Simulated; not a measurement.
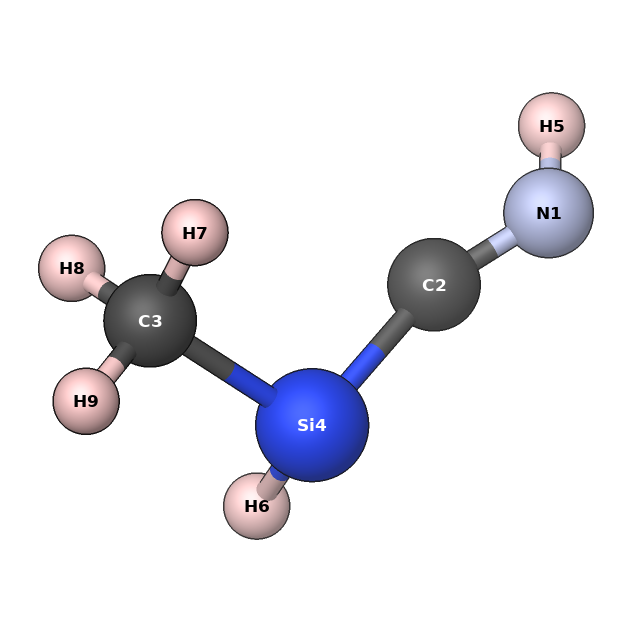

Atoms carry their numbers in the input. Computed geometry: PBE-D4/def2-SVP optimisation. No frequency run is at hand to confirm it as a minimum.

What are the angles C2–N1–H5, N1–C2–Si4, Si4–C3–H7, Si4–C3–H8, Si4–C3–H9, C2–Si4–C3, C2–Si4–H6, C3–Si4–H6?

```tsv
angle	degrees
C2–N1–H5	122.2
N1–C2–Si4	158.8
Si4–C3–H7	110.1
Si4–C3–H8	112.8
Si4–C3–H9	108.9
C2–Si4–C3	107.3
C2–Si4–H6	100.9
C3–Si4–H6	110.4
```

Run time: the calculation behind this (9 atoms in its input) took 35 s of wall time on 2 threads of Intel Xeon Platinum 8175M. The host was shared, and the program was a development build.
